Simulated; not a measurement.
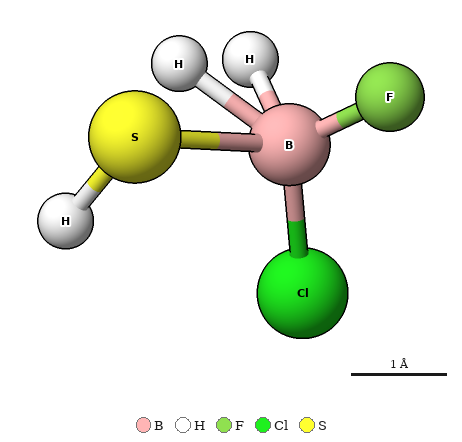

**Figure 1.** The starting structure (ball-and-stick view, seen at a tilt). Bond lengths as drawn: B–Cl 1.79 Å, B–F 1.34 Å, B–H 1.33 to 1.44 Å, B–S 2.06 Å and H–S 1.35 Å.

## BH$_{3}$SClF: molecular dynamics (part 1 of 5)

The run: molecular dynamics of BH$_{3}$SClF. Method and program: RKS r2SCAN-D4/def2-SVP.

It belongs to a series of runs on one base structure; here: dynamics from the highest image of the converged band.

**Input file**
```yaml
crystal:
  periodic: [false, false, false]
  atoms:
    - { symbol: B, position_ang: [-0.058731, -0.274396, 0.04089] }
    - { symbol: H, position_ang: [-0.33535, 0.050435, 1.304722] }
    - { symbol: F, position_ang: [1.109269, 0.292283, -0.300351] }
    - { symbol: Cl, position_ang: [-1.538077, 0.080684, -0.910731] }
    - { symbol: S, position_ang: [0.263471, -2.290426, 0.31478] }
    - { symbol: H, position_ang: [-1.045862, -2.614285, 0.228752] }
    - { symbol: H, position_ang: [-0.10072, -0.996094, 1.289537] }
basis:
  gaussian: { orbitals: def2-SVP }
hamiltonian:
  xc: r2scan
  dispersion: d4
md:
  timestep: 0.5
  n_steps: 200
  ensemble: nve
  temperature: 300.0
  initial_velocities: maxwell_boltzmann
  seed: 10673
```

Launched with:
```bash
dft run input.yaml --threads 2 --pin off --max-ram 3072MiB --backend cpu --events-out ev --progress --plain --runs-dir out
```

**What the program printed**
```
Engine: dft, aarch64-unknown-linux-gnu
Functional definition: r2SCAN
  parameter k0 = 0.174
  parameter k1 = 0.065
  parameter a1 = 4.9479
  exchange = r2scan_x(k0 = k0, k1 = k1, a1 = a1)
  correlation = r2scan_c
876 factors; their error is unknown
mean field evaluation 1: about -26787.2250 eV, gradient 2.7e1 eV
mean field evaluation 2: about -26785.2723 eV, gradient 4.4e1 eV
mean field evaluation 4: about -26788.5495 eV, gradient 9.8e-1 eV
mean field evaluation 8: about -26788.5516 eV, gradient 2.7e-2 eV
mean field evaluation 16: about -26788.5044 eV, gradient 8.7e-5 eV
mean field -26788.50441944 eV, -984.4593795139 hartree, gradient 8.7e-5 eV, S^2 0.000000; 0 other end points of the search recorded, 0 dependent functions left out
the calculation of the forces begins
reference -26788.50442647 eV, -984.4593797724 hartree; 25, 25 occupied and 54, 54 virtual orbitals, 876 factors
md step     0: t =     0.00 fs  T =   300.0 K  F+E_penalty+E_count = -26788.53942585 eV  E_kin = 0.193890 eV  conserved = -26788.34553585 eV  (27 SCF iters)
these checks for a lower state are left out or cut short: starts, cluster_reference, orbital_swaps, neighbouring_geometries, increment
876 factors; their error is unknown
mean field -26788.50212126 eV, -984.4592950574 hartree, gradient 5.9e-6 eV, S^2 0.000000; 0 other end points of the search recorded, 0 dependent functions left out
the calculation of the forces begins
reference -26788.50212829 eV, -984.4592953159 hartree; 25, 25 occupied and 54, 54 virtual orbitals, 876 factors
md step     1: t =     0.50 fs  T =   296.5 K  F+E_penalty+E_count = -26788.53712798 eV  E_kin = 0.191619 eV  conserved = -26788.34550860 eV  (31 SCF iters)
[... from here on the SCF iterations and repeated set-up lines of each step are left out, up to the last step ...]
md step     2: t =     1.00 fs  T =   286.4 K  F+E_penalty+E_count = -26788.53054855 eV  E_kin = 0.185092 eV  conserved = -26788.34545644 eV  (32 SCF iters)
md step     3: t =     1.50 fs  T =   270.9 K  F+E_penalty+E_count = -26788.52046699 eV  E_kin = 0.175079 eV  conserved = -26788.34538805 eV  (31 SCF iters)
md step     4: t =     2.00 fs  T =   251.6 K  F+E_penalty+E_count = -26788.50792507 eV  E_kin = 0.162611 eV  conserved = -26788.34531436 eV  (32 SCF iters)
md step     5: t =     2.50 fs  T =   230.2 K  F+E_penalty+E_count = -26788.49405473 eV  E_kin = 0.148808 eV  conserved = -26788.34524685 eV  (33 SCF iters)
md step     6: t =     3.00 fs  T =   208.4 K  F+E_penalty+E_count = -26788.47990328 eV  E_kin = 0.134709 eV  conserved = -26788.34519385 eV  (32 SCF iters)
md step     7: t =     3.50 fs  T =   187.4 K  F+E_penalty+E_count = -26788.46629897 eV  E_kin = 0.121139 eV  conserved = -26788.34515959 eV  (32 SCF iters)
md step     8: t =     4.00 fs  T =   168.1 K  F+E_penalty+E_count = -26788.45378249 eV  E_kin = 0.108639 eV  conserved = -26788.34514340 eV  (32 SCF iters)
md step     9: t =     4.50 fs  T =   150.8 K  F+E_penalty+E_count = -26788.44261447 eV  E_kin = 0.097474 eV  conserved = -26788.34514084 eV  (32 SCF iters)
md step    10: t =     5.00 fs  T =   135.7 K  F+E_penalty+E_count = -26788.43284200 eV  E_kin = 0.087697 eV  conserved = -26788.34514545 eV  (32 SCF iters)
md step    11: t =     5.50 fs  T =   122.6 K  F+E_penalty+E_count = -26788.42439462 eV  E_kin = 0.079243 eV  conserved = -26788.34515202 eV  (33 SCF iters)
md step    12: t =     6.00 fs  T =   111.4 K  F+E_penalty+E_count = -26788.41717205 eV  E_kin = 0.072015 eV  conserved = -26788.34515657 eV  (32 SCF iters)
md step    13: t =     6.50 fs  T =   102.0 K  F+E_penalty+E_count = -26788.41110582 eV  E_kin = 0.065948 eV  conserved = -26788.34515753 eV  (33 SCF iters)
md step    14: t =     7.00 fs  T =    94.4 K  F+E_penalty+E_count = -26788.40618416 eV  E_kin = 0.061029 eV  conserved = -26788.34515532 eV  (33 SCF iters)
md step    15: t =     7.50 fs  T =    88.7 K  F+E_penalty+E_count = -26788.40244707 eV  E_kin = 0.057295 eV  conserved = -26788.34515159 eV  (32 SCF iters)
md step    16: t =     8.00 fs  T =    84.8 K  F+E_penalty+E_count = -26788.39996276 eV  E_kin = 0.054815 eV  conserved = -26788.34514783 eV  (30 SCF iters)
md step    17: t =     8.50 fs  T =    83.0 K  F+E_penalty+E_count = -26788.39879964 eV  E_kin = 0.053654 eV  conserved = -26788.34514580 eV  (32 SCF iters)
md step    18: t =     9.00 fs  T =    83.3 K  F+E_penalty+E_count = -26788.39899925 eV  E_kin = 0.053853 eV  conserved = -26788.34514663 eV  (33 SCF iters)
md step    19: t =     9.50 fs  T =    85.7 K  F+E_penalty+E_count = -26788.40055616 eV  E_kin = 0.055405 eV  conserved = -26788.34515109 eV  (32 SCF iters)
md step    20: t =    10.00 fs  T =    90.1 K  F+E_penalty+E_count = -26788.40340449 eV  E_kin = 0.058245 eV  conserved = -26788.34515966 eV  (32 SCF iters)
md step    21: t =    10.50 fs  T =    96.3 K  F+E_penalty+E_count = -26788.40741149 eV  E_kin = 0.062239 eV  conserved = -26788.34517230 eV  (32 SCF iters)
md step    22: t =    11.00 fs  T =   104.0 K  F+E_penalty+E_count = -26788.41237967 eV  E_kin = 0.067192 eV  conserved = -26788.34518816 eV  (33 SCF iters)
md step    23: t =    11.50 fs  T =   112.7 K  F+E_penalty+E_count = -26788.41806089 eV  E_kin = 0.072855 eV  conserved = -26788.34520570 eV  (30 SCF iters)
md step    24: t =    12.00 fs  T =   122.2 K  F+E_penalty+E_count = -26788.42418364 eV  E_kin = 0.078961 eV  conserved = -26788.34522254 eV  (31 SCF iters)
md step    25: t =    12.50 fs  T =   131.9 K  F+E_penalty+E_count = -26788.43049193 eV  E_kin = 0.085256 eV  conserved = -26788.34523600 eV  (31 SCF iters)
md step    26: t =    13.00 fs  T =   141.6 K  F+E_penalty+E_count = -26788.43678767 eV  E_kin = 0.091543 eV  conserved = -26788.34524425 eV  (30 SCF iters)
md step    27: t =    13.50 fs  T =   151.2 K  F+E_penalty+E_count = -26788.44296169 eV  E_kin = 0.097715 eV  conserved = -26788.34524624 eV  (32 SCF iters)
md step    28: t =    14.00 fs  T =   160.5 K  F+E_penalty+E_count = -26788.44900354 eV  E_kin = 0.103761 eV  conserved = -26788.34524301 eV  (31 SCF iters)
md step    29: t =    14.50 fs  T =   169.8 K  F+E_penalty+E_count = -26788.45498260 eV  E_kin = 0.109745 eV  conserved = -26788.34523729 eV  (32 SCF iters)
md step    30: t =    15.00 fs  T =   179.1 K  F+E_penalty+E_count = -26788.46100844 eV  E_kin = 0.115777 eV  conserved = -26788.34523143 eV  (30 SCF iters)
md step    31: t =    15.50 fs  T =   188.7 K  F+E_penalty+E_count = -26788.46719344 eV  E_kin = 0.121967 eV  conserved = -26788.34522650 eV  (30 SCF iters)
md step    32: t =    16.00 fs  T =   198.7 K  F+E_penalty+E_count = -26788.47363532 eV  E_kin = 0.128414 eV  conserved = -26788.34522181 eV  (30 SCF iters)
md step    33: t =    16.50 fs  T =   209.2 K  F+E_penalty+E_count = -26788.48042742 eV  E_kin = 0.135211 eV  conserved = -26788.34521608 eV  (30 SCF iters)
md step    34: t =    17.00 fs  T =   220.5 K  F+E_penalty+E_count = -26788.48769189 eV  E_kin = 0.142487 eV  conserved = -26788.34520482 eV  (31 SCF iters)
md step    35: t =    17.50 fs  T =   232.8 K  F+E_penalty+E_count = -26788.49565296 eV  E_kin = 0.150472 eV  conserved = -26788.34518107 eV  (32 SCF iters)
md step    36: t =    18.00 fs  T =   246.9 K  F+E_penalty+E_count = -26788.50471818 eV  E_kin = 0.159571 eV  conserved = -26788.34514687 eV  (28 SCF iters)
md step    37: t =    18.50 fs  T =   263.6 K  F+E_penalty+E_count = -26788.51546431 eV  E_kin = 0.170354 eV  conserved = -26788.34510992 eV  (31 SCF iters)
md step    38: t =    19.00 fs  T =   283.9 K  F+E_penalty+E_count = -26788.52853487 eV  E_kin = 0.183454 eV  conserved = -26788.34508079 eV  (32 SCF iters)
md step    39: t =    19.50 fs  T =   308.5 K  F+E_penalty+E_count = -26788.54448526 eV  E_kin = 0.199412 eV  conserved = -26788.34507297 eV  (32 SCF iters)
md step    40: t =    20.00 fs  T =   338.1 K  F+E_penalty+E_count = -26788.56358982 eV  E_kin = 0.218490 eV  conserved = -26788.34509934 eV  (32 SCF iters)
md step    41: t =    20.50 fs  T =   372.1 K  F+E_penalty+E_count = -26788.58565068 eV  E_kin = 0.240480 eV  conserved = -26788.34517084 eV  (32 SCF iters)
md step    42: t =    21.00 fs  T =   409.3 K  F+E_penalty+E_count = -26788.60985080 eV  E_kin = 0.264560 eV  conserved = -26788.34529051 eV  (31 SCF iters)
md step    43: t =    21.50 fs  T =   447.6 K  F+E_penalty+E_count = -26788.63473249 eV  E_kin = 0.289288 eV  conserved = -26788.34544442 eV  (30 SCF iters, 3 dispersion substeps)
md step    44: t =    22.00 fs  T =   484.0 K  F+E_penalty+E_count = -26788.65840515 eV  E_kin = 0.312803 eV  conserved = -26788.34560254 eV  (30 SCF iters, 3 dispersion substeps)
md step    45: t =    22.50 fs  T =   515.7 K  F+E_penalty+E_count = -26788.67901097 eV  E_kin = 0.333295 eV  conserved = -26788.34571560 eV  (30 SCF iters)
md step    46: t =    23.00 fs  T =   541.1 K  F+E_penalty+E_count = -26788.69544272 eV  E_kin = 0.349715 eV  conserved = -26788.34572812 eV  (30 SCF iters)
md step    47: t =    23.50 fs  T =   560.9 K  F+E_penalty+E_count = -26788.70811807 eV  E_kin = 0.362512 eV  conserved = -26788.34560638 eV  (29 SCF iters)
md step    48: t =    24.00 fs  T =   578.7 K  F+E_penalty+E_count = -26788.71941025 eV  E_kin = 0.374042 eV  conserved = -26788.34536820 eV  (30 SCF iters)
md step    49: t =    24.50 fs  T =   600.7 K  F+E_penalty+E_count = -26788.73332802 eV  E_kin = 0.388235 eV  conserved = -26788.34509274 eV  (30 SCF iters)
md step    50: t =    25.00 fs  T =   633.5 K  F+E_penalty+E_count = -26788.75432185 eV  E_kin = 0.409428 eV  conserved = -26788.34489406 eV  (28 SCF iters)
md step    51: t =    25.50 fs  T =   681.9 K  F+E_penalty+E_count = -26788.78560989 eV  E_kin = 0.440743 eV  conserved = -26788.34486729 eV  (29 SCF iters, 3 dispersion substeps)
md step    52: t =    26.00 fs  T =   746.9 K  F+E_penalty+E_count = -26788.82778793 eV  E_kin = 0.482744 eV  conserved = -26788.34504436 eV  (29 SCF iters, 3 dispersion substeps)
md step    53: t =    26.50 fs  T =   824.7 K  F+E_penalty+E_count = -26788.87837263 eV  E_kin = 0.532992 eV  conserved = -26788.34538054 eV  (29 SCF iters, 3 dispersion substeps)
md step    54: t =    27.00 fs  T =   907.7 K  F+E_penalty+E_count = -26788.93244462 eV  E_kin = 0.586661 eV  conserved = -26788.34578397 eV  (28 SCF iters, 3 dispersion substeps)
md step    55: t =    27.50 fs  T =   987.0 K  F+E_penalty+E_count = -26788.98401947 eV  E_kin = 0.637867 eV  conserved = -26788.34615236 eV  (26 SCF iters, 3 dispersion substeps)
md step    56: t =    28.00 fs  T =  1054.0 K  F+E_penalty+E_count = -26789.02759571 eV  E_kin = 0.681192 eV  conserved = -26788.34640340 eV  (28 SCF iters, 3 dispersion substeps)
md step    57: t =    28.50 fs  T =  1103.1 K  F+E_penalty+E_count = -26789.05943043 eV  E_kin = 0.712940 eV  conserved = -26788.34649064 eV  (29 SCF iters, 3 dispersion substeps)
md step    58: t =    29.00 fs  T =  1132.4 K  F+E_penalty+E_count = -26789.07825504 eV  E_kin = 0.731840 eV  conserved = -26788.34641538 eV  (30 SCF iters, 3 dispersion substeps)
md step    59: t =    29.50 fs  T =  1143.6 K  F+E_penalty+E_count = -26789.08531322 eV  E_kin = 0.739104 eV  conserved = -26788.34620889 eV  (29 SCF iters, 3 dispersion substeps)
md step    60: t =    30.00 fs  T =  1141.8 K  F+E_penalty+E_count = -26789.08387732 eV  E_kin = 0.737949 eV  conserved = -26788.34592818 eV  (29 SCF iters, 3 dispersion substeps)
md step    61: t =    30.50 fs  T =  1133.8 K  F+E_penalty+E_count = -26789.07843057 eV  E_kin = 0.732803 eV  conserved = -26788.34562765 eV  (28 SCF iters, 3 dispersion substeps)
md step    62: t =    31.00 fs  T =  1127.1 K  F+E_penalty+E_count = -26789.07379141 eV  E_kin = 0.728436 eV  conserved = -26788.34535531 eV  (28 SCF iters, 3 dispersion substeps)
md step    63: t =    31.50 fs  T =  1128.3 K  F+E_penalty+E_count = -26789.07434382 eV  E_kin = 0.729195 eV  conserved = -26788.34514839 eV  (29 SCF iters, 3 dispersion substeps)
md step    64: t =    32.00 fs  T =  1142.5 K  F+E_penalty+E_count = -26789.08343656 eV  E_kin = 0.738407 eV  conserved = -26788.34502923 eV  (29 SCF iters, 3 dispersion substeps)
md step    65: t =    32.50 fs  T =  1172.8 K  F+E_penalty+E_count = -26789.10296439 eV  E_kin = 0.757950 eV  conserved = -26788.34501399 eV  (28 SCF iters, 3 dispersion substeps)
md step    66: t =    33.00 fs  T =  1219.3 K  F+E_penalty+E_count = -26789.13312179 eV  E_kin = 0.788017 eV  conserved = -26788.34510508 eV  (28 SCF iters, 3 dispersion substeps)
md step    67: t =    33.50 fs  T =  1279.6 K  F+E_penalty+E_count = -26789.17232750 eV  E_kin = 0.827031 eV  conserved = -26788.34529614 eV  (28 SCF iters, 3 dispersion substeps)
md step    68: t =    34.00 fs  T =  1348.9 K  F+E_penalty+E_count = -26789.21733596 eV  E_kin = 0.871772 eV  conserved = -26788.34556386 eV  (29 SCF iters, 3 dispersion substeps)
md step    69: t =    34.50 fs  T =  1420.0 K  F+E_penalty+E_count = -26789.26359009 eV  E_kin = 0.917717 eV  conserved = -26788.34587345 eV  (28 SCF iters, 3 dispersion substeps)
md step    70: t =    35.00 fs  T =  1484.8 K  F+E_penalty+E_count = -26789.30580803 eV  E_kin = 0.959639 eV  conserved = -26788.34616865 eV  (30 SCF iters, 3 dispersion substeps)
md step    71: t =    35.50 fs  T =  1535.6 K  F+E_penalty+E_count = -26789.33886656 eV  E_kin = 0.992484 eV  conserved = -26788.34638258 eV  (28 SCF iters, 3 dispersion substeps)
md step    72: t =    36.00 fs  T =  1566.5 K  F+E_penalty+E_count = -26789.35886326 eV  E_kin = 1.012412 eV  conserved = -26788.34645081 eV  (27 SCF iters, 3 dispersion substeps)
md step    73: t =    36.50 fs  T =  1574.8 K  F+E_penalty+E_count = -26789.36413454 eV  E_kin = 1.017799 eV  conserved = -26788.34633509 eV  (27 SCF iters, 3 dispersion substeps)
md step    74: t =    37.00 fs  T =  1562.5 K  F+E_penalty+E_count = -26789.35589121 eV  E_kin = 1.009847 eV  conserved = -26788.34604422 eV  (27 SCF iters, 3 dispersion substeps)
md step    75: t =    37.50 fs  T =  1535.6 K  F+E_penalty+E_count = -26789.33811634 eV  E_kin = 0.992467 eV  conserved = -26788.34564939 eV  (27 SCF iters, 3 dispersion substeps)
md step    76: t =    38.00 fs  T =  1502.9 K  F+E_penalty+E_count = -26789.31655645 eV  E_kin = 0.971292 eV  conserved = -26788.34526414 eV  (28 SCF iters, 3 dispersion substeps)
md step    77: t =    38.50 fs  T =  1473.1 K  F+E_penalty+E_count = -26789.29705252 eV  E_kin = 0.952048 eV  conserved = -26788.34500487 eV  (28 SCF iters, 3 dispersion substeps)
md step    78: t =    39.00 fs  T =  1452.6 K  F+E_penalty+E_count = -26789.28377134 eV  E_kin = 0.938822 eV  conserved = -26788.34494915 eV  (28 SCF iters, 3 dispersion substeps)
md step    79: t =    39.50 fs  T =  1443.4 K  F+E_penalty+E_count = -26789.27797621 eV  E_kin = 0.932870 eV  conserved = -26788.34510607 eV  (27 SCF iters, 3 dispersion substeps)
md step    80: t =    40.00 fs  T =  1442.6 K  F+E_penalty+E_count = -26789.27778389 eV  E_kin = 0.932367 eV  conserved = -26788.34541716 eV  (28 SCF iters, 3 dispersion substeps)
md step    81: t =    40.50 fs  T =  1443.9 K  F+E_penalty+E_count = -26789.27896414 eV  E_kin = 0.933190 eV  conserved = -26788.34577456 eV  (28 SCF iters, 3 dispersion substeps)
md step    82: t =    41.00 fs  T =  1439.6 K  F+E_penalty+E_count = -26789.27649374 eV  E_kin = 0.930428 eV  conserved = -26788.34606547 eV  (29 SCF iters, 3 dispersion substeps)
md step    83: t =    41.50 fs  T =  1423.6 K  F+E_penalty+E_count = -26789.26625627 eV  E_kin = 0.920048 eV  conserved = -26788.34620834 eV  (29 SCF iters, 3 dispersion substeps)
md step    84: t =    42.00 fs  T =  1392.7 K  F+E_penalty+E_count = -26789.24628586 eV  E_kin = 0.900107 eV  conserved = -26788.34617861 eV  (28 SCF iters, 3 dispersion substeps)
md step    85: t =    42.50 fs  T =  1348.0 K  F+E_penalty+E_count = -26789.21719837 eV  E_kin = 0.871198 eV  conserved = -26788.34600071 eV  (28 SCF iters, 3 dispersion substeps)
md step    86: t =    43.00 fs  T =  1293.7 K  F+E_penalty+E_count = -26789.18186484 eV  E_kin = 0.836136 eV  conserved = -26788.34572917 eV  (30 SCF iters, 3 dispersion substeps)
md step    87: t =    43.50 fs  T =  1236.5 K  F+E_penalty+E_count = -26789.14460828 eV  E_kin = 0.799182 eV  conserved = -26788.34542635 eV  (30 SCF iters, 3 dispersion substeps)
md step    88: t =    44.00 fs  T =  1183.8 K  F+E_penalty+E_count = -26789.11024402 eV  E_kin = 0.765096 eV  conserved = -26788.34514775 eV  (30 SCF iters, 3 dispersion substeps)
md step    89: t =    44.50 fs  T =  1142.3 K  F+E_penalty+E_count = -26789.08319373 eV  E_kin = 0.738257 eV  conserved = -26788.34493682 eV  (30 SCF iters, 3 dispersion substeps)
md step    90: t =    45.00 fs  T =  1117.1 K  F+E_penalty+E_count = -26789.06678077 eV  E_kin = 0.721957 eV  conserved = -26788.34482356 eV  (29 SCF iters, 3 dispersion substeps)
md step    91: t =    45.50 fs  T =  1110.8 K  F+E_penalty+E_count = -26789.06273289 eV  E_kin = 0.717907 eV  conserved = -26788.34482613 eV  (29 SCF iters, 3 dispersion substeps)
md step    92: t =    46.00 fs  T =  1123.2 K  F+E_penalty+E_count = -26789.07088174 eV  E_kin = 0.725930 eV  conserved = -26788.34495129 eV  (29 SCF iters, 3 dispersion substeps)
md step    93: t =    46.50 fs  T =  1151.0 K  F+E_penalty+E_count = -26789.08906230 eV  E_kin = 0.743871 eV  conserved = -26788.34519170 eV  (27 SCF iters, 3 dispersion substeps)
md step    94: t =    47.00 fs  T =  1187.9 K  F+E_penalty+E_count = -26789.11324829 eV  E_kin = 0.767726 eV  conserved = -26788.34552249 eV  (29 SCF iters, 3 dispersion substeps)
md step    95: t =    47.50 fs  T =  1225.6 K  F+E_penalty+E_count = -26789.13798683 eV  E_kin = 0.792094 eV  conserved = -26788.34589320 eV  (29 SCF iters, 3 dispersion substeps)
md step    96: t =    48.00 fs  T =  1254.8 K  F+E_penalty+E_count = -26789.15722054 eV  E_kin = 0.810992 eV  conserved = -26788.34622889 eV  (27 SCF iters, 3 dispersion substeps)
md step    97: t =    48.50 fs  T =  1267.3 K  F+E_penalty+E_count = -26789.16550455 eV  E_kin = 0.819072 eV  conserved = -26788.34643268 eV  (27 SCF iters, 3 dispersion substeps)
md step    98: t =    49.00 fs  T =  1258.1 K  F+E_penalty+E_count = -26789.15950324 eV  E_kin = 0.813088 eV  conserved = -26788.34641523 eV  (28 SCF iters, 3 dispersion substeps)
md step    99: t =    49.50 fs  T =  1227.3 K  F+E_penalty+E_count = -26789.13936528 eV  E_kin = 0.793236 eV  conserved = -26788.34612918 eV  (28 SCF iters, 3 dispersion substeps)
md step   100: t =    50.00 fs  T =  1181.7 K  F+E_penalty+E_count = -26789.10938387 eV  E_kin = 0.763765 eV  conserved = -26788.34561911 eV  (28 SCF iters, 3 dispersion substeps)
md step   101: t =    50.50 fs  T =  1133.0 K  F+E_penalty+E_count = -26789.07728922 eV  E_kin = 0.732259 eV  conserved = -26788.34503061 eV  (27 SCF iters, 3 dispersion substeps)
md step   102: t =    51.00 fs  T =  1094.6 K  F+E_penalty+E_count = -26789.05201505 eV  E_kin = 0.707442 eV  conserved = -26788.34457280 eV  (28 SCF iters, 3 dispersion substeps)
md step   103: t =    51.50 fs  T =  1077.1 K  F+E_penalty+E_count = -26789.04056683 eV  E_kin = 0.696145 eV  conserved = -26788.34442177 eV  (28 SCF iters, 3 dispersion substeps)
md step   104: t =    52.00 fs  T =  1084.2 K  F+E_penalty+E_count = -26789.04537384 eV  E_kin = 0.700742 eV  conserved = -26788.34463227 eV  (27 SCF iters, 3 dispersion substeps)
md step   105: t =    52.50 fs  T =  1111.4 K  F+E_penalty+E_count = -26789.06343781 eV  E_kin = 0.718328 eV  conserved = -26788.34510951 eV  (28 SCF iters, 3 dispersion substeps)
md step   106: t =    53.00 fs  T =  1148.1 K  F+E_penalty+E_count = -26789.08768721 eV  E_kin = 0.742022 eV  conserved = -26788.34566544 eV  (27 SCF iters, 3 dispersion substeps)
md step   107: t =    53.50 fs  T =  1181.6 K  F+E_penalty+E_count = -26789.10976035 eV  E_kin = 0.763649 eV  conserved = -26788.34611101 eV  (28 SCF iters, 3 dispersion substeps)
md step   108: t =    54.00 fs  T =  1201.5 K  F+E_penalty+E_count = -26789.12285038 eV  E_kin = 0.776518 eV  conserved = -26788.34633257 eV  (28 SCF iters, 3 dispersion substeps)
md step   109: t =    54.50 fs  T =  1202.5 K  F+E_penalty+E_count = -26789.12350150 eV  E_kin = 0.777193 eV  conserved = -26788.34630833 eV  (27 SCF iters, 3 dispersion substeps)
```

The r2SCAN-D4/def2-SVP dynamics run behind this (7 atoms in its input) took 6.8 min on 2 threads of Arm Neoverse V2, with a peak memory of 0.15 GiB. The host was shared, so the time is rough. The program was a development build.
